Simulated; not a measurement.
**Run report: CH4Cl2SSn, geometry relaxation**

CH4Cl2SSn, computed with RKS PBE-D4/def2-SVP.

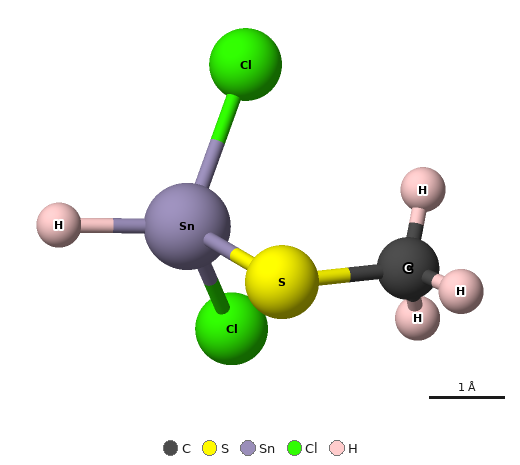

Figure 1. The structure as given in the input (ball-and-stick view, seen at a tilt). Sticks mark near contacts. Bond lengths as drawn: Cl–Sn 2.37 Å, C–H 1.11 Å, C–S 1.84 Å, H–Sn 1.72 Å and S–Sn 2.41 Å.

**Key numbers**

```tsv
quantity	value
outcome	converged
total energy	−42788.8520 eV
mean-field energy	−42788.5491 eV
largest force (length of the vector) at the end	0.003 eV/Å
hardware	1 thread of Arm Neoverse N1, 98 GiB of memory available, shared host
wall time	34 s
peak memory	0.16 GiB
```

**The input**
```yaml
crystal:
  periodic: [false, false, false]
  atoms:
    - { symbol: C, position_ang: [0.918355, -1.118929, -0.773078] }
    - { symbol: S, position_ang: [0.834713, -0.838665, 1.044194] }
    - { symbol: Sn, position_ang: [-0.755836, 0.972374, 1.02104] }
    - { symbol: Cl, position_ang: [-2.704556, 0.223612, -0.103973] }
    - { symbol: Cl, position_ang: [0.1061, 2.682055, -0.378508] }
    - { symbol: H, position_ang: [1.285035, -0.216524, -1.298076] }
    - { symbol: H, position_ang: [1.641452, -1.944034, -0.917642] }
    - { symbol: H, position_ang: [-0.067114, -1.422935, -1.174287] }
    - { symbol: H, position_ang: [-1.169748, 1.616845, 2.563231] }
basis:
  gaussian: { orbitals: def2-SVP }
hamiltonian:
  xc: pbe
  dispersion: d4
output:
  forces: true
relax:
  f_tol: 0.003
  max_steps: 120
```

Launched with:
```bash
dft run input.yaml --threads 1 --pin off --max-ram 2560MiB --backend cpu --events-out ev --progress --plain --runs-dir out
```

**Output**
```
The last accepted step is kept in [file] (removed where the run ends without a failure and the disk answers)
Engine: dft, aarch64-unknown-linux-gnu
Functional definition: PBE
  parameter kappa = 0.804
  parameter beta = 0.06672455060314922
  exchange = pbe_x(kappa = kappa, mu = beta*pi^2/3)
  correlation = pbe_c(beta = beta)
1276 factors; their error is unknown
mean field evaluation 1: about -42782.9112 eV, gradient 4.7e1 eV
mean field evaluation 2: about -42772.1107 eV, gradient 7.4e1 eV
mean field evaluation 4: about -42788.5393 eV, gradient 4.4e0 eV
mean field evaluation 8: about -42788.6054 eV, gradient 2.7e-1 eV
mean field evaluation 16: about -42788.5489 eV, gradient 5.0e-4 eV
mean field -42788.54893414 eV, -1572.4501702094 hartree, gradient 3.3e-5 eV, S^2 0.000000; 0 other end points of the search recorded, 0 dependent functions left out
the calculation of the forces begins
reference -42788.54897333 eV, -1572.4501716498 hartree; 41, 41 occupied and 73, 73 virtual orbitals, 1276 factors
relax step   1: F+E_penalty+E_count = -42788.85191505 eV  Δ(F+E_penalty+E_count) = +0.000e0 eV  max|allowed force component| = 8.802e-3 eV/Å  Δτ_max = 0.0000 Å  (29 SCF iters, accepted)
these checks for a lower state are left out or cut short: starts, cluster_reference, orbital_swaps, neighbouring_geometries, increment
1276 factors; their error is unknown
mean field -42788.54899080 eV, -1572.4501722917 hartree, gradient 2.0e-5 eV, S^2 0.000000; 0 other end points of the search recorded, 0 dependent functions left out
the calculation of the forces begins
reference -42788.54902999 eV, -1572.4501737320 hartree; 41, 41 occupied and 73, 73 virtual orbitals, 1276 factors
relax step   2: F+E_penalty+E_count = -42788.85192176 eV  Δ(F+E_penalty+E_count) = -6.719e-6 eV  max|allowed force component| = 4.307e-3 eV/Å  Δτ_max = 0.0017 Å  (21 SCF iters, accepted)
these checks for a lower state are left out or cut short: starts, cluster_reference, orbital_swaps, neighbouring_geometries, increment
1276 factors; their error is unknown
mean field -42788.54907519 eV, -1572.4501753929 hartree, gradient 1.8e-5 eV, S^2 0.000000; 0 other end points of the search recorded, 0 dependent functions left out
the calculation of the forces begins
reference -42788.54911439 eV, -1572.4501768334 hartree; 41, 41 occupied and 73, 73 virtual orbitals, 1276 factors
relax step   3: F+E_penalty+E_count = -42788.85192437 eV  Δ(F+E_penalty+E_count) = -2.602e-6 eV  max|allowed force component| = 2.454e-3 eV/Å  Δτ_max = 0.0022 Å  (22 SCF iters, accepted)
1276 factors; their error is unknown
mean field evaluation 32: about -42788.6039 eV, gradient 1.0e-1 eV
```

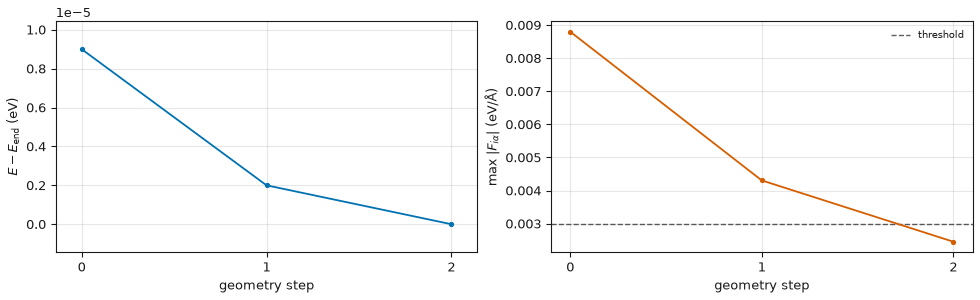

Figure 2. Progress of the relaxation, step by step (the first geometry is step 0 here and step 1 in the log). No atom moves by more than 0.005 Å after the best rigid fit. After 2 geometry steps the energy has fallen by next to nothing (0.0 eV). Largest force component: 0.0088 eV/Å at the start, 0.0025 eV/Å at the end.

```
mean field -42788.54907519 eV, -1572.4501753929 hartree, gradient 1.8e-5 eV, S^2 0.000000; 1 other end points of the search recorded, 0 dependent functions left out
the calculation of the forces begins
reference -42788.54911439 eV, -1572.4501768334 hartree; 41, 41 occupied and 73, 73 virtual orbitals, 1276 factors
Total energy: -42788.85196357 eV, -1572.4613063355 hartree
Atom 0 at     0.919329    -1.119601    -0.773267 Å, force    -0.001334     0.002221    -0.001468 eV/Å
Atom 1 at     0.834770    -0.837275     1.044056 Å, force     0.001469    -0.001599    -0.000178 eV/Å
Atom 2 at    -0.756481     0.972782     1.020386 Å, force     0.000237    -0.000217    -0.002454 eV/Å
Atom 3 at    -2.706230     0.224377    -0.103226 Å, force     0.000393     0.000199     0.000036 eV/Å
Atom 4 at     0.103670     2.684095    -0.378209 Å, force    -0.000452     0.000256     0.000126 eV/Å
Atom 5 at     1.288314    -0.218231    -1.298763 Å, force    -0.000079    -0.000722     0.000882 eV/Å
Atom 6 at     1.640451    -1.946503    -0.916562 Å, force    -0.000137    -0.000329     0.001120 eV/Å
Atom 7 at    -0.066756    -1.421199    -1.174982 Å, force     0.000387    -0.000315     0.000436 eV/Å
Atom 8 at    -1.168666     1.615355     2.563467 Å, force    -0.000485     0.000507     0.001500 eV/Å
Dipole moment:     0.177644    -0.182502     0.159082 e Å
```

**Trajectory as extended XYZ (Å, eV, eV/Å), 3 frames, from step=1 to step=3**
```
9
Properties=species:S:1:pos:R:3:forces:R:3 step=1 energy=-42788.85191
C     0.9184   -1.1189   -0.7731    0.0044  -0.0088  -0.0041
S     0.8347   -0.8387    1.0442   -0.0011   0.0031   0.0074
Sn   -0.7558    0.9724    1.0210    0.0011  -0.0009  -0.0001
Cl   -2.7046    0.2236   -0.1040   -0.0015   0.0004   0.0000
Cl    0.1061    2.6821   -0.3785   -0.0006   0.0009   0.0006
H     1.2850   -0.2165   -1.2981    0.0003   0.0039  -0.0021
H     1.6415   -1.9440   -0.9176   -0.0018   0.0018   0.0013
H    -0.0671   -1.4229   -1.1743   -0.0021   0.0013  -0.0010
H    -1.1697    1.6168    2.5632    0.0014  -0.0018  -0.0020
9
Properties=species:S:1:pos:R:3:forces:R:3 step=2 energy=-42788.85192
C     0.9187   -1.1190   -0.7729    0.0028  -0.0043  -0.0038
S     0.8350   -0.8381    1.0445   -0.0013   0.0018   0.0027
Sn   -0.7561    0.9722    1.0203    0.0007  -0.0002  -0.0007
Cl   -2.7056    0.2238   -0.1039    0.0007   0.0003   0.0004
Cl    0.1050    2.6828   -0.3787   -0.0007   0.0000   0.0003
H     1.2866   -0.2170   -1.2980    0.0001   0.0011  -0.0003
H     1.6406   -1.9451   -0.9171   -0.0011   0.0006   0.0003
H    -0.0672   -1.4215   -1.1742   -0.0005   0.0001  -0.0003
H    -1.1687    1.6156    2.5630   -0.0008   0.0006   0.0014
9
Properties=species:S:1:pos:R:3:forces:R:3 step=3 energy=-42788.85192
C     0.9193   -1.1196   -0.7733   -0.0013   0.0022  -0.0015
S     0.8348   -0.8373    1.0441    0.0015  -0.0016  -0.0002
Sn   -0.7565    0.9728    1.0204    0.0002  -0.0002  -0.0025
Cl   -2.7062    0.2244   -0.1032    0.0004   0.0002   0.0000
Cl    0.1037    2.6841   -0.3782   -0.0005   0.0003   0.0001
H     1.2883   -0.2182   -1.2988   -0.0001  -0.0007   0.0009
H     1.6405   -1.9465   -0.9166   -0.0001  -0.0003   0.0011
H    -0.0668   -1.4212   -1.1750    0.0004  -0.0003   0.0004
H    -1.1687    1.6154    2.5635   -0.0005   0.0005   0.0015
```
